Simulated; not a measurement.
# honeycomb PAs bilayer, like faces together: dipole of the cell against applied field, fitted and tested on a withheld row

System: honeycomb PAs bilayer, like faces together, 2 As and 2 P in the cell. Cell as run: a = 3.447, b = 3.447, c = 23.212 Å, angles 90.0, 90.0, 120.0°, 4 atoms. From the study “Honeycomb PAs bilayer (like faces together) in a perpendicular field”.

Method: plane-wave DFT, PBE-D3(BJ), built-in PAW; response to a field along the normal, atoms held. The program's warnings: xc potential rough in thin density. Semilocal functionals give gaps that are too small, and excitons are not included. The field series itself is without spin-orbit coupling.

Results; the value marked ? is withheld:

| applied field (V/Å) | dipole of the cell (e·Å) |
| --- | --- |
| -0.2 | -0.0978 |
| -0.1 | -0.0540 |
| 0 | -0.0103 |
| 0.1 | 0.0335 |
| 0.2 | ? |
| 0.35 | 0.1432 |

What dipole of the cell should the row at applied field = 0.2 V/Å hold? Fit a suitable law to the other rows.

**Law.** In a weak field the induced dipole is proportional to the field, so the points should lie on a straight line whose intercept is the permanent dipole. In symbols, p = c0 + c1 F, with dipole of the cell in e·Å.

**Fit.** Least squares on 5 rows: the means are 0.03 for F and 0.00292 for the value; the sums about the means are Sxx = 0.178 and Sxy = 0.077992. So c1 = Sxy/Sxx = 0.438157 and c0 = 0.00292 − c1 × 0.03 = -0.010225.

```
applied field (V/Å)  computed       fit  computed − fit
               -0.2   -0.0978  -0.09786         0.00006
               -0.1   -0.0540  -0.05404         0.00004
                  0   -0.0103  -0.01022        -0.00008
                0.1    0.0335   0.03359        -0.00009
               0.35    0.1432   0.14313         0.00007
```

The slope, 0.438 e Å²/V, is the response of the cell; times 14.40 eV Å it is a polarisability volume α of 6.31 Å³. Over the cell's area of 10.29 Å², 4πα/A = 7.71 Å, which in a slab model is d (1 − 1/ε).

**Prediction.** At applied field = 0.2 V/Å the law predicts 0.07741 e·Å. The computed value is 0.0773 e·Å, 0.00011 below the prediction (0.1 % of it). The row lies between fitted rows, so this is an interpolation. The miss is 1.5 times the rms residual of the fit, 0.00007.

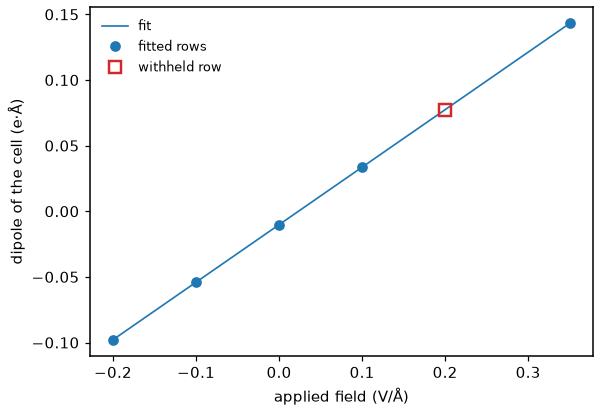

The rows, the fitted law and the withheld row.

Wall times in the study that this comes from, which may hold more runs than are used here (PBE-D3(BJ), AsP, 4 atoms, k-mesh 18×18×1, cutoff 420 eV), all on 4 threads of Intel Xeon Platinum 8375C at 2.90GHz (Ice Lake), shared host:

| run | runs | wall time |
| --- | --- | --- |
| SCF, bands and DOS | 2 | 15 to 16 s each |
| SCF and bands | 4 | 6.4 to 6.6 s each |

[Logs are printed without paths, hosts, clocks, repeated set-up lines and the standing remarks that a program may print on its own settings, such as how far it seeks lower states.]

[Hosts, paths, dates, database ids (printed as entryN), source tags and the programs' standing remarks are cut or masked in the printed files.]

[Maps of the electrostatic potential energy from the program leave out the sawtooth potential of an applied field or a dipole correction, so their vacuum need not be flat; planar profiles and work functions include it.]
